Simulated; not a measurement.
# Bands of honeycomb AsSb monolayer along high-symmetry lines

Honeycomb AsSb monolayer, a = 3.823 Å in the plane. The bands below were calculated with the PBE functional (a plane-wave cutoff of 420 eV and 12 × 12 × 1 k-points). Zero is the top of the valence band.

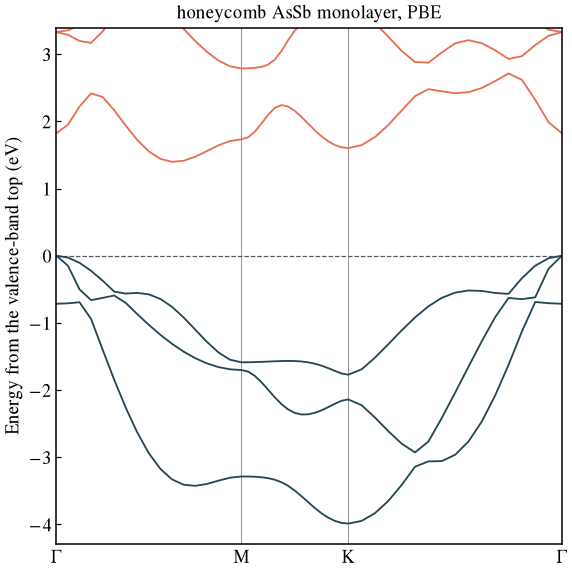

Along this path the valence-band top lies at Γ and the conduction-band bottom between M and Γ (about 38 % of the way from M). That makes an indirect gap of 1.40 eV. Vertical transitions start at 1.82 eV, at Γ. The top valence bands (3 of them) reach down to −4.0 eV. Gaps from PBE tend to fall short of measured ones, often by a third or more. Spin–orbit coupling is left out.

| point | highest filled (eV) | lowest empty (eV) | difference (eV) |
| --- | --- | --- | --- |
| Γ | 0.00 | 1.82 | 1.82 |
| M | −1.59 | 1.73 | 3.32 |
| K | −1.77 | 1.60 | 3.37 |

Measured cost: 8.3 s on 2 threads of Arm Neoverse V2, shared host (SCF, bands and DOS, PBE-D3(BJ), SbAs, 2 atoms, k-mesh 12×12×1, cutoff 420 eV).
